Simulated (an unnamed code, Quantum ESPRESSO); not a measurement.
# 1T-ZrS2, layer by layer, part 6 of 8

Aim: screening, gap and ionisation potential of 1T-ZrS2 against the number of layers.

Quantum ESPRESSO 7.5; plane-wave DFT, PBE, GBRV ultrasoft pseudopotentials; geometry by the unnamed code with PAW datasets.

So far. Step 13 (Electrostatic potential, 2 layers): The slope in the vacuum is 0.100 eV/Å for an applied 0.10 V/Å, as it should be. Step 14 (Band structure, 2 layers: no field): Along this path the valence top lies at Γ and the conduction bottom at M.

**16. Relaxation with the unnamed code, 3 layers**

Level of this step: plane-wave DFT, PBE-D3(BJ), unnamed-code PAW (unnamed code).

System of this step: 1T-ZrS2, 3 layers, AA stacking. The cell holds 9 atoms: 6 S and 3 Zr. Cell: a = 3.680 Å, b = 3.680 Å, c = 33.052 Å, α = 90.0°, β = 90.0°, γ = 120.0°. It derives from ZrS2. Vacuum lies along c.

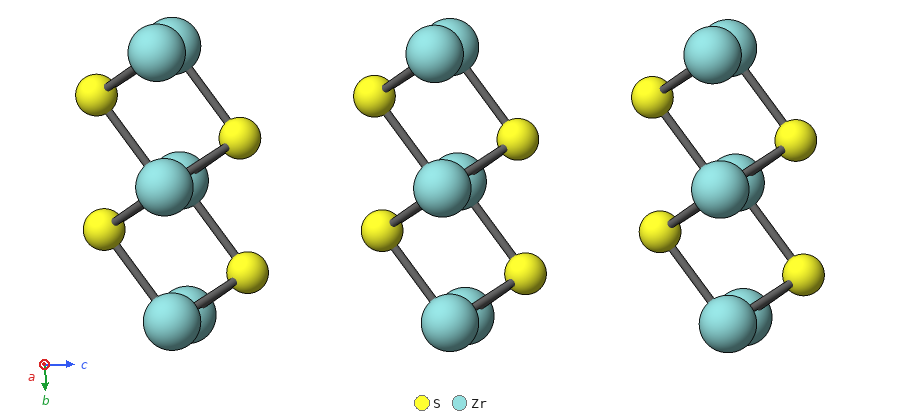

The cell of this step (sulfur yellow, zirconium light teal). 1×2×1 cells are drawn. Some periodic images of atoms are drawn too.

input.yaml

```yaml
crystal:
  lattice:
    - [3.68, 0.0, 0.0]
    - [-1.84, 3.1869734859, 0.0]
    - [0.0, 0.0, 33.0524123905]
  atoms:
    - { symbol: S, position: [0.6666666667, 0.3333333333, 0.2571673105] }
    - { symbol: Zr, position: [0.0, 0.0, 0.3048310649] }
    - { symbol: S, position: [0.3333333333, 0.6666666667, 0.3524948192] }
    - { symbol: S, position: [0.6666666667, 0.3333333333, 0.4523362456] }
    - { symbol: Zr, position: [0.0, 0.0, 0.5] }
    - { symbol: S, position: [0.3333333333, 0.6666666667, 0.5476637544] }
    - { symbol: S, position: [0.6666666667, 0.3333333333, 0.6475051808] }
    - { symbol: Zr, position: [0.0, 0.0, 0.6951689351] }
    - { symbol: S, position: [0.3333333333, 0.6666666667, 0.7428326895] }
kpoints:
  mp_grid: { grid: [12, 12, 1] }
hamiltonian:
  xc: pbe
  dispersion: d3bj
scf:
  occupations: { method: fermi_dirac, width: 0.05 }
  convergence: { dr2_threshold: 1.0e-08 }
efield:
  axis: 3
  dipole_correction: true
  ramp_position: 0.97
  ramp_width: 0.04
relax:
  f_tol: 0.01
  cell: { fix: [c, alpha, beta] }
output:
  write_potential: true
  write_density: true
  volumetric_format: npy
```

Run with:

```console
dft run input.yaml --threads 4 --pin off --max-ram 8192MiB --backend cpu --events-out ev --progress --plain --runs-dir out
```

Numbers of over 12 decimals in the logs are rounded to 6 here.

What it wrote:

```text
[...]
Crystal: 9 atoms, lattice volume = 387.641 Å³
Basis set: ecut = 420 eV, 7587 PW (Γ), exchange–correlation on 50×50×450 points (8 copies of the dense FFT grid, shifted against one another)
Bands: 45, of which v1, the nominal top of the filled ones, is band 36 counted from 1 (35 counted from 0)
Symmetry: 6 space group operations
k-points: 19 of 144 (time reversal used)
[...]
SCF iter   1: F=—  HF=-17980.006851 eV  |F-HF|=—  |Δ(HF+E_count)|=         —  Δρ=8.12e-4  dr2=4.09e-3  ethr=1.77e-3  p=0.000 e·Å  D=1.53e-4 V/Å  ΔV_dip=-0.01 eV  dr2_dipole=7.66e-7  V_vac-E_F(+/−)=5.86/5.86 eV  ⟨swp⟩=6.3  Hψ=3559  notcnv=0  defer=2
[...]
SCF iter   9: F=-17980.012340 eV  HF=-17980.012340 eV  |F-HF|=7.12e-9  |Δ(HF+E_count)|=   7.12e-9  Δρ=6.23e-7  dr2=5.82e-9  ethr=1.39e-11  p=0.000 e·Å  D=3.47e-6 V/Å  ΔV_dip=-0.00 eV  dr2_dipole=2.17e-9  V_vac-E_F(+/−)=6.01/6.01 eV  ⟨swp⟩=8.8  Hψ=5553  notcnv=0
SCF 1 converged in 9 iterations: F = -17980.012340 eV  dr2 = 5.82e-9
[...]
relax step   1: F+E_penalty+E_count = -17980.01233970 eV  Δ(F+E_penalty+E_count) = +0.000e0 eV  max|allowed force component| = 1.362e0 eV/Å  Δτ_max = 0.0000 Å  P = -4.227 GPa  Ω = 387.641 Å³  fix = [c, alpha, beta]  reactions: c -5.790 GPa  (9 SCF iters, accepted)
Crystal: 9 atoms, lattice volume = 376.955 Å³
Basis set: ecut = 420 eV, 7263 PW (Γ), exchange–correlation on 50×50×450 points (8 copies of the dense FFT grid, shifted against one another)
[...]
SCF iter  10: F=-17980.352981 eV  HF=-17980.352981 eV  |F-HF|=6.15e-10  |Δ(HF+E_count)|=   3.06e-9  Δρ=5.47e-7  dr2=2.68e-9  ethr=1.39e-11  p=-0.000 e·Å  D=-1.47e-6 V/Å  ΔV_dip=0.00 eV  dr2_dipole=3.25e-13  V_vac-E_F(+/−)=5.80/5.80 eV  ⟨swp⟩=7.5  Hψ=5810  notcnv=0
SCF 2 converged in 10 iterations: F = -17980.352981 eV  dr2 = 2.68e-9
[...]
relax step   2: F+E_penalty+E_count = -17980.35298091 eV  Δ(F+E_penalty+E_count) = -3.406e-1 eV  max|allowed force component| = 9.610e-1 eV/Å  Δτ_max = 0.1947 Å  P = +2.335 GPa  Ω = 376.955 Å³  energy of the carried Pulay correction = +4.805e-4 eV  fix = [c, alpha, beta]  reactions: c +2.489 GPa  (10 SCF iters, accepted)
Crystal: 9 atoms, lattice volume = 380.449 Å³
Basis set: ecut = 420 eV, 7347 PW (Γ), exchange–correlation on 50×50×450 points (8 copies of the dense FFT grid, shifted against one another)
[...]
SCF iter  10: F=-17980.586977 eV  HF=-17980.586977 eV  |F-HF|=6.80e-10  |Δ(HF+E_count)|=   1.59e-9  Δρ=4.30e-7  dr2=1.04e-9  ethr=1.39e-11  p=-0.000 e·Å  D=-4.83e-7 V/Å  ΔV_dip=0.00 eV  dr2_dipole=3.45e-12  V_vac-E_F(+/−)=5.90/5.90 eV  ⟨swp⟩=8.8  Hψ=5336  notcnv=0
SCF 3 converged in 10 iterations: F = -17980.586977 eV  dr2 = 1.04e-9
relax step   3: F+E_penalty+E_count = -17980.58697712 eV  Δ(F+E_penalty+E_count) = -2.340e-1 eV  max|allowed force component| = 1.037e-1 eV/Å  Δτ_max = 0.1941 Å  P = -0.548 GPa  Ω = 380.449 Å³  energy of the carried Pulay correction = +3.219e-4 eV  fix = [c, alpha, beta]  reactions: c -0.931 GPa  (10 SCF iters, accepted)
[...]
relax step   4: F+E_penalty+E_count = -17980.63808182 eV  Δ(F+E_penalty+E_count) = -5.110e-2 eV  max|allowed force component| = 7.801e-2 eV/Å  Δτ_max = 0.1949 Å  P = -0.312 GPa  Ω = 378.192 Å³  energy of the carried Pulay correction = +4.242e-4 eV  fix = [c, alpha, beta]  reactions: c -0.783 GPa  (10 SCF iters, accepted)
[...]
relax step   5: F+E_penalty+E_count = -17980.67753189 eV  Δ(F+E_penalty+E_count) = -3.945e-2 eV  max|allowed force component| = 3.095e-2 eV/Å  Δτ_max = 0.1927 Å  P = -0.170 GPa  Ω = 378.601 Å³  energy of the carried Pulay correction = +4.056e-4 eV  fix = [c, alpha, beta]  reactions: c -0.451 GPa  (10 SCF iters, accepted)
[...]
relax step   6: F+E_penalty+E_count = -17980.69629366 eV  Δ(F+E_penalty+E_count) = -1.876e-2 eV  max|allowed force component| = 3.337e-2 eV/Å  Δτ_max = 0.1946 Å  P = -0.029 GPa  Ω = 378.543 Å³  energy of the carried Pulay correction = +4.082e-4 eV  fix = [c, alpha, beta]  reactions: c -0.107 GPa  (10 SCF iters, accepted)
[...]
relax step   7: F+E_penalty+E_count = -17980.69656656 eV  Δ(F+E_penalty+E_count) = -2.729e-4 eV  max|allowed force component| = 1.757e-3 eV/Å  Δτ_max = 0.0104 Å  P = -0.007 GPa  Ω = 379.077 Å³  energy of the carried Pulay correction = +3.840e-4 eV  fix = [c, alpha, beta]  reactions: c -0.019 GPa  (7 SCF iters, accepted)
[...]
SCF iter   4: F=-17980.696132 eV  HF=-17980.696132 eV  |F-HF|=7.64e-11  |Δ(HF+E_count)|=   3.04e-9  Δρ=4.72e-7  dr2=4.88e-10  ethr=1.39e-11  p=-0.000 e·Å  D=-1.44e-6 V/Å  ΔV_dip=0.00 eV  dr2_dipole=6.23e-12  V_vac-E_F(+/−)=5.88/5.88 eV  ⟨swp⟩=8.1  Hψ=5068  notcnv=0
SCF 8 converged in 4 iterations: F = -17980.696132 eV  dr2 = 4.88e-10
relax step   8: F+E_penalty+E_count = -17980.69613189 eV  Δ(F+E_penalty+E_count) = +4.347e-4 eV  max|allowed force component| = 1.672e-3 eV/Å  Δτ_max = 0.0000 Å  P = -0.006 GPa  Ω = 379.077 Å³  fix = [c, alpha, beta]  reactions: c -0.017 GPa  stress off target by 5.04e-4 GPa on what of the cell is left free  SCF on the basis re-selected at this cell (its energy is not comparable with the rows above)  (4 SCF iters)
[...]
WARN: The output density's exchange-correlation potential varies sharply where the density is thin. Do not read a vacuum level from v_tot or v_xc, or from such a field of the output density. On a cell that repeats whose density bears no net charge and no dipole along the vacuum's axis use v_es (v_loc + v_h of the components); under efield.dipole_correction with no amplitude use v_es + v_field, which holds any externa [...]
SCF converged after 4 iterations
Free energy (F): -17980.696132 eV
[...]
Internal energy: -17980.696124 eV  (E = F + TS)
E sigma→0 (E₀):  -17980.696128 eV
Entropy (-TS):   -0.000008 eV (-0.001 meV/atom)
Fermi energy:    1.324726 eV
Dipole field:    D = 0.000001 V/Å  (p = 0.000002 e·Å, saw-weighted, corrected)
Work function:   Φ+ = 5.8763 eV   Φ− = 5.8764 eV
[...]
--- Forces (eV/Å), atoms counted from 1 ---
  atom   1  S      0.00000000    -0.00000000     0.00165267
  atom   2  Zr     0.00000000     0.00000000     0.00009429
  atom   3  S      0.00000000     0.00000000     0.00046804
  atom   4  S      0.00000000    -0.00000000     0.00058534
  atom   5  Zr     0.00000000     0.00000000     0.00005233
  atom   6  S      0.00000000     0.00000000    -0.00061994
  atom   7  S      0.00000000    -0.00000000    -0.00053155
  atom   8  Zr     0.00000000    -0.00000000    -0.00003089
  atom   9  S      0.00000000     0.00000000    -0.00167268
  max |Σ_I F_I| component: 2.40e-6 eV/Å
--- Stress (GPa, compression-positive) ---
       -0.000504       0.000000       0.000000
        0.000000      -0.000504       0.000000
        0.000000       0.000000      -0.017427
  P = ⅓ Tr σ = -0.0061 GPa (-0.061 kbar)
--- Band table (eV; the first three rows and the last of 19) ---
  k-point 0: bands = [... 32 lower, 0.7747, 0.7747, 0.8281, 0.8281, 2.4531, 2.4531, 2.4795, 2.4795, ... 5 higher]
  k-point 1: bands = [... 32 lower, 0.4686, 0.5697, 0.6339, 0.7888, 2.5122, 2.5458, 2.5641, 2.7013, ... 5 higher]
  k-point 2: bands = [... 32 lower, 0.2017, 0.2769, 0.3881, 0.7496, 2.4472, 2.4719, 2.4848, 3.2016, ... 5 higher]
  k-point 18: bands = [... 32 lower, -0.9477, -0.9477, -0.8072, -0.5797, 3.1976, 3.2538, 3.2899, 3.8084, ... 5 higher]
--- Relaxed structure (7 steps of the walk, 7 accepted, 1 SCFs on fresh bases) ---
[...]
cell:  # Å, volume = 379.0769 Å³
    - [3.639123, 0, 0]
    - [-1.819562, 3.151573, 0]
    - [0, 0, 33.0524123905]
  atoms:
    - { symbol: S, position: [0.666667, 0.333333, 0.282220] }
    - { symbol: Zr, position: [3.596975607693066e-17, 0, 0.326474] }
    - { symbol: S, position: [0.333333, 0.666667, 0.370633] }
    - { symbol: S, position: [0.666667, 0.333333, 0.455859] }
    - { symbol: Zr, position: [0, 0, 0.500000] }
    - { symbol: S, position: [0.333333, 0.666667, 0.544141] }
    - { symbol: S, position: [0.666667, 0.333333, 0.629367] }
    - { symbol: Zr, position: [-3.596935000920704e-17, 0, 0.673526] }
    - { symbol: S, position: [0.333333, 0.666667, 0.717781] }
```

It took 56 s on 4 threads of Arm Neoverse V2, shared host; peak memory 0.88 GiB; 3.7 min of CPU time.

Step by step:

```
step  energy less that of the first step (eV)  largest force component (eV/Å)  pressure (GPa)  volume (Å³)
   1                                   0.0000                          1.3617           -4.23       387.64
   2                                  -0.3406                          0.9610            2.33       376.96
   3                                  -0.5746                          0.1037           -0.55       380.45
   4                                  -0.6257                          0.0780           -0.31       378.19
   5                                  -0.6652                          0.0309           -0.17       378.60
   6                                  -0.6840                          0.0334           -0.03       378.54
   7                                  -0.6842                          0.0018           -0.01       379.08
  8*                                  -0.6838                          0.0017           -0.01       379.08
```

Relaxation steps marked * repeat the geometry before them on a plane-wave basis chosen anew for their cell, so energy and pressure can jump there.

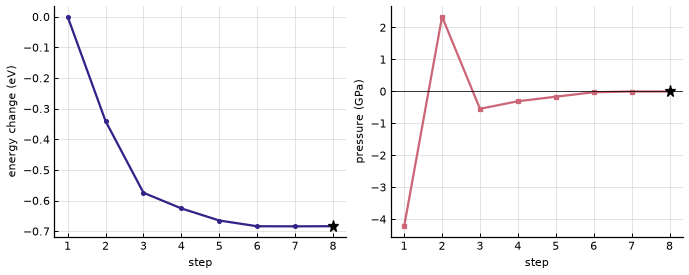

Energy and pressure along the relaxation. Stars mark steps on a basis chosen anew.

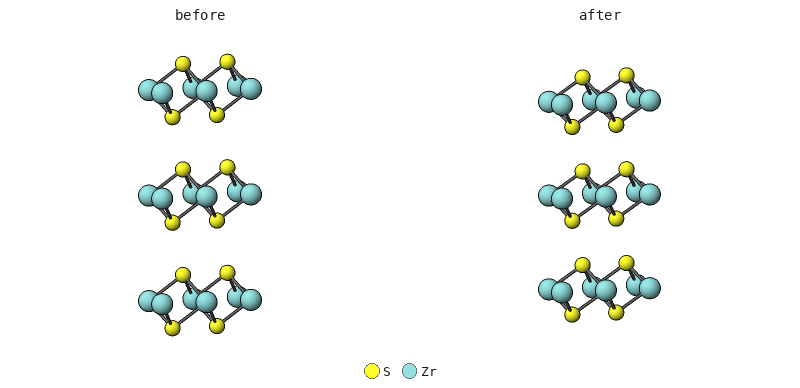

Before and after, at one scale.

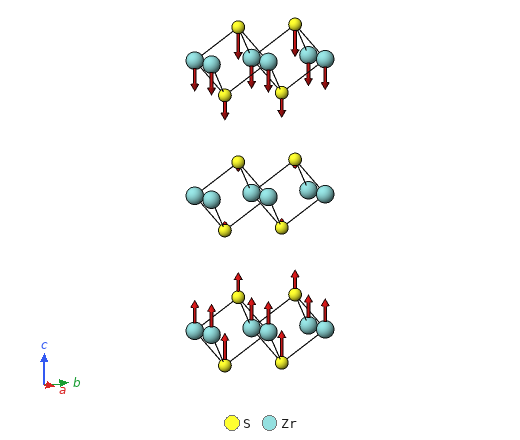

Displacements in the relaxation, exaggerated, measured against the changing cell; the longest in the cell stands for 0.83 Å. 1×2×1 cells are drawn. Some periodic images of atoms are drawn too.

```
cell as run  before  after  change
      a (Å)   3.680  3.639  -1.1 %
      b (Å)   3.680  3.639  -1.1 %
```

The atoms that moved most (Å, along periodic axes as changes of fractional coordinates times the final cell, across vacuum about the mean position):

```
atom     dx     dy      dz  length
  S1  0.000  0.000   0.828   0.828
  S9  0.000  0.000  -0.828   0.828
 Zr2  0.000  0.000   0.715   0.715
 Zr8  0.000  0.000  -0.715   0.715
  S3  0.000  0.000   0.600   0.600
  S7  0.000  0.000  -0.600   0.600
  S6  0.000  0.000  -0.116   0.116
  S4  0.000  0.000   0.116   0.116
```

This step gave:

| Property | Result |
| --- | --- |
| free energy | -17980.6961 eV |
| Fermi energy | 1.325 eV |
| gap by band count | 0.9724 eV |
| dipole along the normal | 2.09e-6 e·Å |
| vacuum level at the upper face over a Fermi level inside the gap | 5.876 eV |
| vacuum level at the lower face over a Fermi level inside the gap | 5.876 eV |

**17. Ground state, 3 layers: no field**

Level of this step: plane-wave DFT, PBE, GBRV ultrasoft pseudopotentials (Quantum ESPRESSO 7.5).

n3.f0.in

```
&control
  prefix = 'n3.f0'
  outdir = './out'
  pseudo_dir = './pseudo'
  calculation = 'scf'
  tprnfor = .true.
  tefield = .true.
  dipfield = .true.
/
&system
  ibrav = 0
  nat = 9
  ntyp = 2
  ecutwfc = 40
  ecutrho = 200
  occupations = 'smearing'
  smearing = 'fd'
  degauss = 0.004
  edir = 3
  emaxpos = 0.97
  eopreg = 0.04
  eamp = 0.0
  nbnd = 40
/
&electrons
  conv_thr = 1e-09
  mixing_beta = 0.4
  electron_maxstep = 120
  mixing_mode = 'plain'
/
ATOMIC_SPECIES
  S   32.0600  s_pbe_v1.4.uspp.F.UPF
  Zr  91.2240  zr_pbe_v1.uspp.F.UPF
CELL_PARAMETERS angstrom
  3.63912337853222 0.00000000000000 -0.00000000000000
  -1.81956168926611 3.15157329331475 -0.00000000000000
  -0.00000000000000 -0.00000000000000 33.05241239050000
ATOMIC_POSITIONS crystal
  S   0.666666666667 0.333333333333 0.282219521039
  Zr  0.000000000000 -0.000000000000 0.326474349448
  S   0.333333333333 0.666666666667 0.370633341485
  S   0.666666666667 0.333333333333 0.455858625895
  Zr  -0.000000000000 0.000000000000 0.499999617589
  S   0.333333333333 0.666666666667 0.544140772292
  S   0.666666666667 0.333333333333 0.629367065240
  Zr  -0.000000000000 0.000000000000 0.673525894886
  S   0.333333333333 0.666666666667 0.717780812125
K_POINTS automatic
  12 12 1 0 0 0
```

Run with:

```console
OMP_NUM_THREADS=1 mpirun -n 4 pw.x -nk 4 -in n3.f0.in > n3.f0.out
```

What it wrote:

```text
[banner, memory and clock lines left out]
Program PWSCF v.7.5 starts
[...]
number of electrons       =        72.00
     number of Kohn-Sham states=           40
     kinetic-energy cutoff     =      40.0000  Ry
     charge density cutoff     =     200.0000  Ry
[...]
number of k points=    74  Fermi-Dirac smearing, width (Ry)=  0.0040
[...]
Dense  grid:   122297 G-vectors     FFT dimensions: (  32,  32, 288)
[...]
negative rho (up, down):  1.837E-01 0.000E+00
[...]
Starting wfcs are   63 randomized atomic wfcs
[...]
negative rho (up, down):  1.863E-01 0.000E+00
[...]
estimated scf accuracy    <       0.59048172 Ry
[...]
negative rho (up, down):  1.885E-01 0.000E+00
[...]
estimated scf accuracy    <       0.09254689 Ry
[...]
negative rho (up, down):  1.900E-01 0.000E+00
[...]
estimated scf accuracy    <       0.01101220 Ry
[...]
negative rho (up, down):  1.912E-01 0.000E+00
[...]
estimated scf accuracy    <       0.00355199 Ry
[...]
negative rho (up, down):  1.914E-01 0.000E+00
[...]
estimated scf accuracy    <       0.00453765 Ry
[...]
negative rho (up, down):  1.914E-01 0.000E+00
[...]
estimated scf accuracy    <       0.00040191 Ry
[...]
negative rho (up, down):  1.913E-01 0.000E+00
[...]
estimated scf accuracy    <       0.00013137 Ry
[...]
negative rho (up, down):  1.913E-01 0.000E+00
[...]
estimated scf accuracy    <       0.00008147 Ry
[...]
negative rho (up, down):  1.913E-01 0.000E+00
[...]
estimated scf accuracy    <       0.00002427 Ry
[...]
negative rho (up, down):  1.912E-01 0.000E+00
[...]
estimated scf accuracy    <       0.00001038 Ry
[...]
negative rho (up, down):  1.912E-01 0.000E+00
[...]
estimated scf accuracy    <       0.00000347 Ry
[...]
negative rho (up, down):  1.912E-01 0.000E+00
[...]
estimated scf accuracy    <       0.00000017 Ry
[...]
negative rho (up, down):  1.912E-01 0.000E+00
[...]
estimated scf accuracy    <       0.00000026 Ry
[...]
negative rho (up, down):  1.912E-01 0.000E+00
[...]
estimated scf accuracy    <       0.00000003 Ry
[...]
negative rho (up, down):  1.912E-01 0.000E+00
[...]
estimated scf accuracy    <       0.00000005 Ry
[...]
negative rho (up, down):  1.912E-01 0.000E+00
[...]
Total length         59.9616 bohr
[...]
estimated scf accuracy    <       0.00000001 Ry
[...]
negative rho (up, down):  1.912E-01 0.000E+00
[...]
Computed dipole along edir(3) :
        Dipole               -0.0000 Ry au,         -0.0000 Debye
        Dipole field         -0.0000 Ry au,
        Potential amp.        0.0000 Ry
        Total length         59.9616 bohr
[...]
the Fermi energy is     1.3554 ev
!    total energy              =    -443.07162617 Ry
     estimated scf accuracy    <          7.0E-10 Ry
     smearing contrib. (-TS)   =      -0.00000134 Ry
     internal energy E=F+TS    =    -443.07162483 Ry
[...]
one-electron contribution =   -4181.35378099 Ry
     hartree contribution      =    2099.20284369 Ry
     xc contribution           =    -104.11524640 Ry
     ewald contribution        =    1743.19455887 Ry
     electric field correction =       0.00000000 Ry
     convergence has been achieved in  17 iterations
     negative rho (up, down):  1.912E-01 0.000E+00
[...]
Total force =     0.006960     Total SCF correction =     0.000086
[...]
```

Numbers from this step:

```
free energy                          : -6028.2966 eV
Fermi energy                         : 1.355 eV
dipole along the normal              : 0 e·Å
valence top, on the run's zero       : 0.8564 eV
conduction bottom, on the run's zero : 1.832 eV
gap by band count                    : 0.9755 eV
```

**18. Electrostatic potential, 3 layers**

n3.f0.pot.in

```
&inputpp
  prefix = 'n3.f0'
  outdir = './out'
  filplot = 'n3.f0.pot.dat'
  plot_num = 11
/
```

Run with:

```console
OMP_NUM_THREADS=1 mpirun -n 4 pp.x -in n3.f0.pot.in > n3.f0.pot.out
```

Read from the output:

* slope of the potential above: 1.31e-5 eV/Å
* upper vacuum line continued to the top atoms, over the valence top: 6.375 eV
* slope of the potential below: -9.36e-6 eV/Å
* lower vacuum line continued to the bottom atoms, over the valence top: 6.375 eV
* vacuum level at the upper face over the valence top of the mesh: 6.375 eV
* vacuum level at the lower face over the valence top of the mesh: 6.375 eV

(Part 6 of 8 ends here.)

[Logs are printed without paths, hosts, clocks, repeated set-up lines and the standing remarks that a program may print on its own settings, such as how far it seeks lower states.]

[Hosts, paths, dates, database ids (printed as entryN), source tags and the programs' standing remarks are cut or masked in the printed files.]

[Maps of the electrostatic potential energy from the unnamed code leave out the sawtooth potential of an applied field or a dipole correction, so their vacuum need not be flat; planar profiles and work functions include it.]
